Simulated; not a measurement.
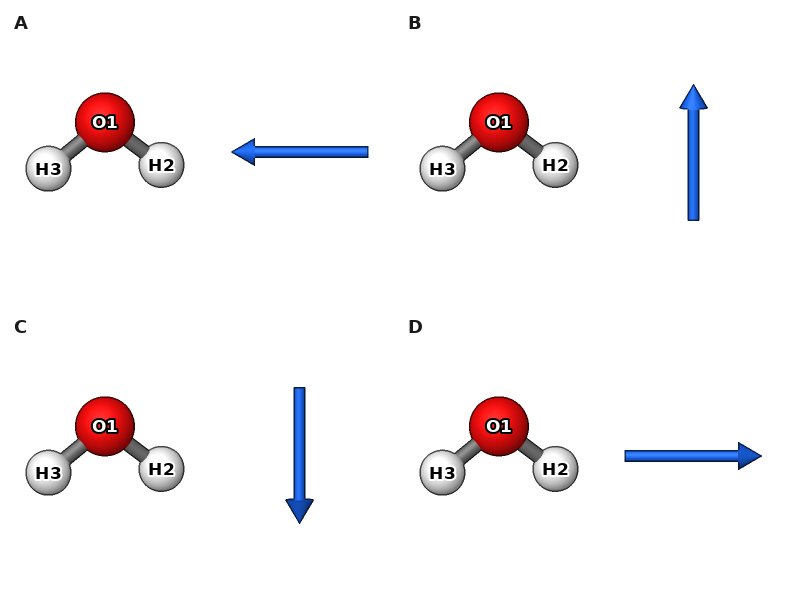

The same molecule four times, each with an arrow. The computed structure is the end point of a PBE0-D4/def2-TZVP optimisation. No frequency run is at hand to confirm it as a minimum. Properties computed with RKS PBE0-D4/def2-TZVP.

### Which arrow points along the dipole moment, from the negative to the positive end?

C. The dipole moment is 2.07 D; it points from the side of O1 to the side of H2, H3 (the outermost atoms at the two ends).

The PBE0-D4/def2-TZVP relaxation behind this (3 atoms in its input) took 1.1 s on 2 threads of Arm Neoverse V1. The host was shared with other jobs. The program was a development build.
